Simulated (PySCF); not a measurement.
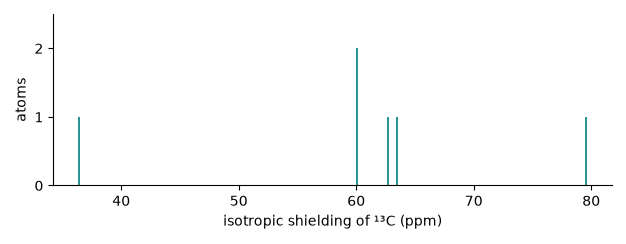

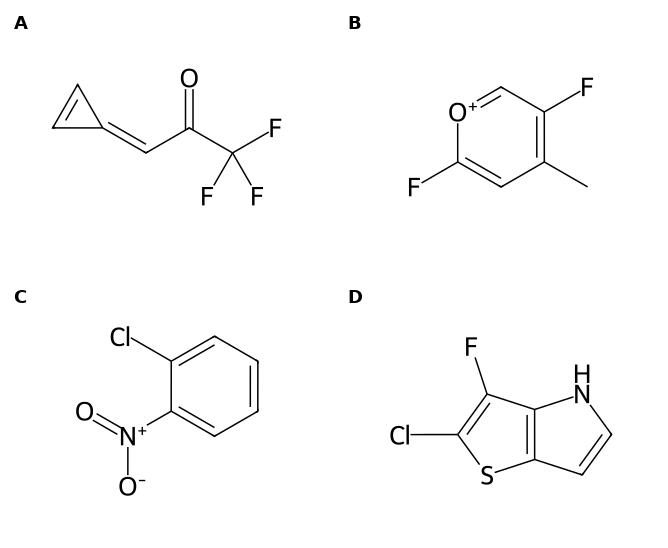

The sticks are computed shieldings of one of the molecules, for one fixed geometry (GFN2-xTB) without averaging over rotations. Low shielding means a high chemical shift. Method: GIAO PBE0/pcSseg-1 NMR shielding, non-relativistic, gas phase (PySCF 2.14.0).

Question: Match the spectrum to a structure.

Answer: D, `Fc1c(Cl)sc2cc[nH]c12`. Its 6 C atoms give lines at 36.4, 60.0 (2 atoms), 62.7, 63.4, 79.6 ppm.

Cost: 4 timed runs behind this (PBE0/pcSseg-1 NMR shielding; inputs of 13 to 14 atoms) needed 22 to 38 s of wall time each, on one thread of Arm Neoverse V1 or Arm Neoverse V2. The hosts were shared, so the times are rough.
